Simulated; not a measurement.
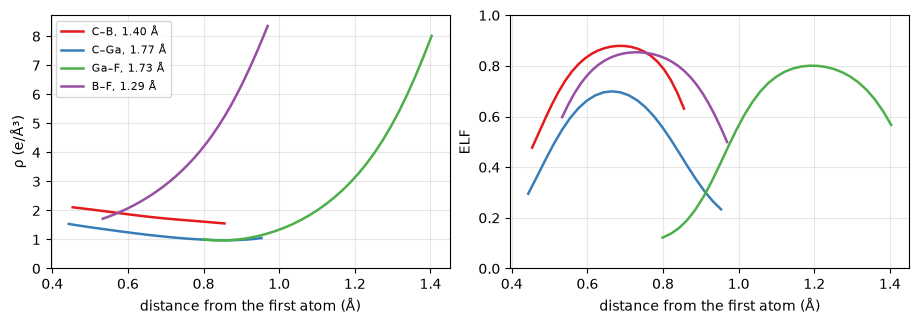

*CBF2Ga (SMILES F[B-]1=[C+][Ga]1[F]). Total electron density and ELF along straight lines between neighbouring atoms. The curves leave out the atomic cores.*

Geometry: PBE0-D3(BJ)/def2-SVP.

All numbers below come from an electronic-structure code, isolated molecule in a Gaussian basis; Kohn-Sham density functional theory, functional PBE0.

```xyz
5

C    -0.3802   -0.7598    0.4702
B     0.7614   -0.0111    0.7639
F    -2.1969    1.1057   -1.8562
F     1.8743    0.4906    1.1890
Ga   -1.2126    0.2753   -0.7054
```

What can be read from the curves?

Answer. C–B (1.40 Å): the density is about 1.7 e/Å³ at the midpoint; the ELF peaks at about 0.90 between the atoms (localised, covalent bonding).
C–Ga (1.77 Å): the density is about 0.98 e/Å³ at the midpoint; the ELF peaks at about 0.70 in the valence shell of C, 0.7 Å from its nucleus, and is about 0.35 at the midpoint.
Ga–F (1.73 Å): ρ at the midpoint is about 0.97 e/Å³; the ELF peaks at about 0.80 in the valence shell of F, 0.5 Å from its nucleus, and is about 0.20 at the midpoint.
B–F (1.29 Å): ρ at the midpoint is about 2.4 e/Å³; the ELF peaks at about 0.85 between the atoms, as expected for a polar covalent bond.

Run time: the run behind this (5 atoms in its input) took 13 s (wall time) on one thread of Arm Neoverse V1. Command: `dft run input.yaml --threads 1 --pin off --max-ram 2610MiB --events-out events.jsonl --progress --plain --runs-dir runs`. The host was shared with other jobs. The program was a development build.
